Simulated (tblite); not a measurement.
## Polarizability calculation of GeCl₃

The run: polarizability calculation of GeCl₃, multiplicity 2, SMILES [Cl][Ge]([Cl])[Cl]. Method and program: GFN2-xTB, U-SCC (tblite 0.8.0).

The geometry comes from this level: GFN2-xTB.

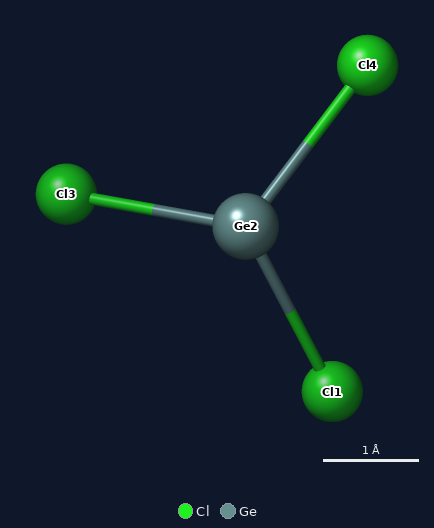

Figure 1. The input geometry (ball-and-stick view, seen on its broad side; atoms are numbered from 1 in the order of the input). Sticks mark near contacts.

## Input file (run.py)
```python
import json
import numpy as np
from tblite.interface import Calculator
from tblite.library import ffi
from tblite.interface import symbols_to_numbers

symbols = list(map(str, np.loadtxt("start.xyz", skiprows=2, usecols=0, dtype=str, ndmin=1)))
numbers = np.array(symbols_to_numbers(symbols))
positions = np.loadtxt("start.xyz", skiprows=2, usecols=(1, 2, 3), ndmin=2) / 0.529177210903

def dipole(field):
    tb = Calculator("GFN2-xTB", numbers, positions, charge=0, uhf=1)
    tb.set("verbosity", 0)
    tb.set("accuracy", 0.01)
    tb.add("spin-polarization", 1.0)
    tb.add("electric-field", ffi.new("double[3]", list(field)))
    return tb.singlepoint()

F = 0.001  # field step, atomic units
sp = dipole([0.0, 0.0, 0.0])
alpha = np.array([(dipole(F * v).get('dipole') - dipole(-F * v).get('dipole')) / (2 * F) for v in np.eye(3)])
print(f"E = {sp.get('energy'):.8f} Eh")
print("polarizability tensor (bohr^3)")
for row in alpha:
    print("".join(f"{v:12.4f}" for v in row))
w = np.linalg.eigvalsh((alpha + alpha.T) / 2)
print("principal values", np.round(w, 3), " isotropic %.3f" % w.mean())
out = {k: np.asarray(sp.get(k)).tolist() for k in ("energy", "gradient", "charges", "dipole", "orbital-energies", "orbital-occupations")}
out.update(symbols=symbols, positions=(positions * 0.529177210903).tolist(), alpha=alpha.tolist())
json.dump(out, open("results.json", "w"))
```

## File start.xyz
```
4
start geometry
Cl    -1.297180    -0.276550     1.527290
Ge    -0.184700    -0.517180    -0.344270
Cl     1.926540    -0.581230     0.233370
Cl    -0.444660     1.374950    -1.416390
```

Machine: 1 thread of Intel Xeon @ 2.70GHz, 189 GiB of memory available, shared host.

Command:
```bash
python run.py
```

## Log
```
E = -15.71687456 Eh
polarizability tensor (bohr^3)
    164.2650    -16.4517    -10.8320
    -16.4526    124.9391    -30.0168
    -10.8292    -30.0170    149.9676
principal values [ 98.989 169.932 170.25 ]  isotropic 146.391
```

## Key numbers

```json
{"quantity": "outcome", "value": "converged"}
{"quantity": "total energy", "value": "−15.716875 hartree"}
{"quantity": "basis functions", "value": "36"}
{"quantity": "largest force", "value": "0.015 eV/Å"}
{"quantity": "dipole moment", "value": "1.33 D"}
{"quantity": "peak memory", "value": "0.068 GiB"}
```

Cost: the tblite run behind this (4 atoms in its input) took 0.43 s (wall time) on one thread of Intel Xeon at 2.7 GHz. The machine was shared with other jobs, which can slow a run.
